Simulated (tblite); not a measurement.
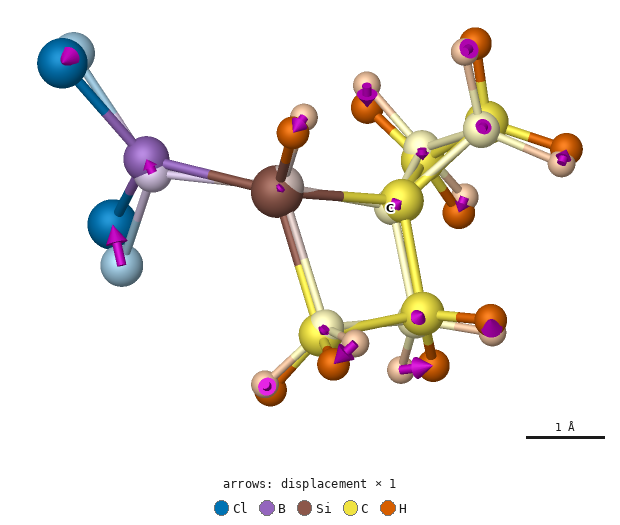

A relaxation of C₅H₉BCl₂Si. The starting structure is drawn faded, the final one solid; purple arrows show the displacements, at their true length. The two geometries are superimposed by the best rigid fit.

The picture is a ball-and-stick view, seen at a tilt.

These are results of GFN2-xTB geometry optimisation, gas phase in tblite 0.8.0, not measurements. 

What happened in the run?

Answer. The energy falls by 0.845 eV in 111 geometry steps. The largest move after the best rigid fit is that of a Cl atom, 0.54 Å. By element the largest moves are Cl 0.54 Å, H 0.48 Å, C 0.23 Å, B 0.20 Å, Si 0.08 Å. Among the contacts that change: B–Cl 1.846 → 1.722 Å, C–Si 1.833 → 1.904 Å, B–Si 1.936 → 1.979 Å, C–C 1.533 → 1.495 Å. Bond angles that change, for instance: Si–C–C 118.5° → 130.6°, H–C–H 123.1° → 113.5°, H–C–H 122.4° → 113.7°. Cost: 1.8 s on 1 thread of Arm Neoverse N1 (shared host).
